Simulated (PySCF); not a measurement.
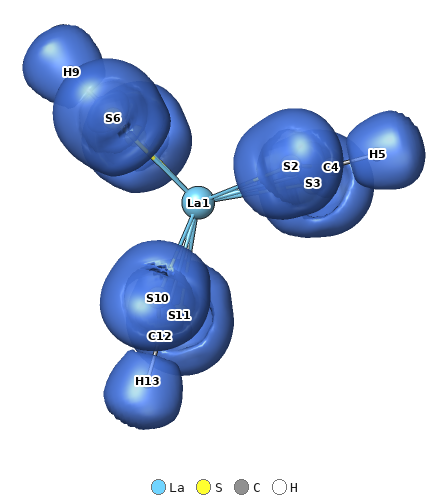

C$_{3}$H$_{3}$LaS$_{6}$. Isosurface of the electron localisation function at 0.8 (blue), seen at an oblique angle. Only the valence region is drawn (cores and ρ < 0.01 e/Å³ removed).

Core potentials replace the inner electrons of La.

Theory: PySCF, RKS r2SCAN, La lcecp-1-SVP with ECP46, S def2-SVP, C def2-SVP, H def2-SVP; non-relativistic Hamiltonian with scalar-relativistic core potentials where named; density fitting.

```xyz
13

La    0.0000    0.0000    0.0000
S     2.5142    0.0024    1.5364
S     2.5142   -0.0024   -1.5364
C     3.2330    0.0000    0.0000
H     4.3366    0.0000    0.0000
S    -1.2592    2.1762    1.5364
S    -1.2550    2.1785   -1.5364
C    -1.6165    2.7999    0.0000
H    -2.1683    3.7556    0.0000
S    -1.2550   -2.1785    1.5364
S    -1.2591   -2.1762   -1.5364
C    -1.6165   -2.7999    0.0000
H    -2.1683   -3.7556    0.0000
```

Where are the electrons localised?

Answer. The ELF exceeds this value in six regions between bonded C–S atoms (shared pairs), three regions around hydrogen nuclei and six regions wrapped around S (the valence shell of each). Profiles from the grid: C–S (1.70 Å): the ELF peaks at about 0.90 between the atoms, as expected for a covalent bond. La–S (2.95 Å): the ELF peaks at about 0.90 in the valence shell of S, 1.0 Å from its nucleus, and is about 0.25 at the midpoint (a largely ionic contact).

Timing: the PySCF run behind this (13 atoms in its input) took 1.8 min (wall time) on 4 threads of Arm Neoverse V1. The host was shared with other jobs.
